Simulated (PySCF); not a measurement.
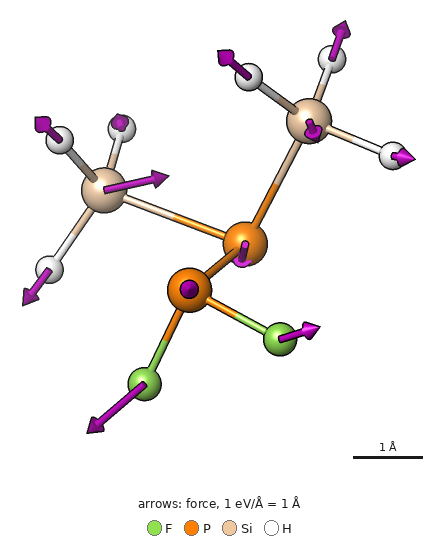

Starting geometry of Si2P2H6F2 with the computed forces as purple arrows. A ball-and-stick model, seen at a tilt.

The start comes from GFN2-xTB. Its atoms were then displaced at random by about 0.01 Å.

Level of theory: PBE0-D3(BJ)/def2-SVP geometry optimisation, gas phase in PySCF. 

### What follows when this structure is relaxed?

It isn't relaxed: the largest force vector, on an F atom, is 1.23 eV/Å. The final displacements have little in common with the starting forces (cosine between the two patterns −0.03). The energy falls by 5.90 kcal/mol in 18 geometry steps. The largest move after the best rigid fit is that of an F atom, 0.85 Å. By element the largest moves are F 0.85 Å, H 0.46 Å, P 0.38 Å, Si 0.19 Å. Among the contacts that change: P–P 2.163 → 2.239 Å, H–Si 1.453 → 1.494 Å, P–Si 2.232 → 2.269 Å, F–P 1.588 → 1.611 Å. Bond angles that change, for instance: Si–P–Si 102.4° → 95.5°, P–P–Si 90.0° → 95.5°, P–Si–H 105.0° → 109.4°. Among other motions, groups turn about P–P by about 40°. The run took 2.1 min on 1 thread of Arm Neoverse V2, on a shared host.
